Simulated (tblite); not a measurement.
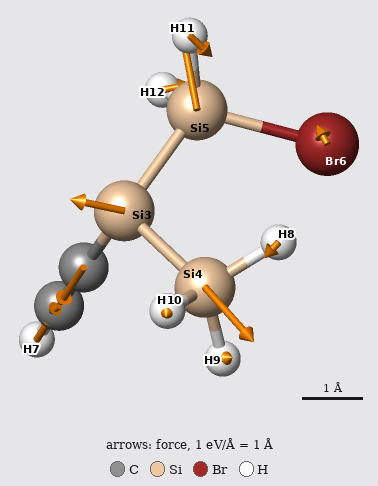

Starting geometry of C$_{2}$H$_{6}$BrSi$_{3}$ (multiplicity 2) with the computed forces as orange arrows. A ball-and-stick model, seen from a free direction.

Method: GFN2-xTB geometry optimisation, gas phase in tblite. 

Q: What follows when this structure is relaxed?

A: It isn't relaxed: the largest force vector, on a Si atom, is 1.48 eV/Å. The final displacements have little in common with the starting forces (cosine between the two patterns 0.17). The largest move after the best rigid fit is that of the Br atom, 1.71 Å. By element the largest moves are Br 1.71 Å, H 1.46 Å, C 0.69 Å, Si 0.45 Å. Near-neighbour distances that change, for instance: Si–Si 2.226 → 2.313 Å, C–Si 1.819 → 1.846 Å, C–H 1.079 → 1.053 Å, H–Si 1.488 → 1.465 Å. Bond angles that change, for instance: Si–Si–Si 107.6° → 127.8°, Si–Si–H 106.5° → 126.0°, Br–Si–H 111.1° → 100.2°. Among other motions, groups turn about Si–Si by about 50°. The energy falls by 49.5 kJ/mol in 133 geometry steps. Cost: 1 s on 1 thread of Arm Neoverse V2, with other jobs on the host.
